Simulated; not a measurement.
# The crystal structure of In₄Sb₃As

In₄Sb₃As (space group P4̄3m, No. 215), a = 6.447 Å. Cell and atoms were relaxed with r²SCAN.

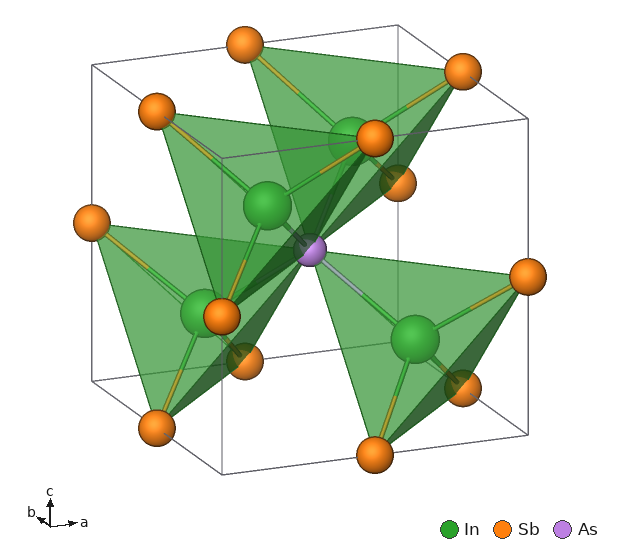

The In atoms sit inside the shaded polyhedra. Thin lines mark the conventional cell.

Around each In lie three Sb and one As, at the corners of a tetrahedron, one at 2.70 Å and three at 2.83 Å. Each Sb is bound to four In. Each As is bound to four In. Taken together, the bonds run through the whole crystal in three dimensions.

The conventional cell holds 1 formula unit in 268.0 Å³, which makes a density of 5.57 g/cm³. This arrangement was built for the calculation; it isn't taken from a measured crystal.

The run (cell relaxation, r2SCAN, In4Sb3As, 8 atoms, k-mesh 6×6×6, cutoff 500 eV) took 2.1 min on 4 threads of Intel Xeon at 2.50GHz (Skylake/Cascade Lake), shared host.
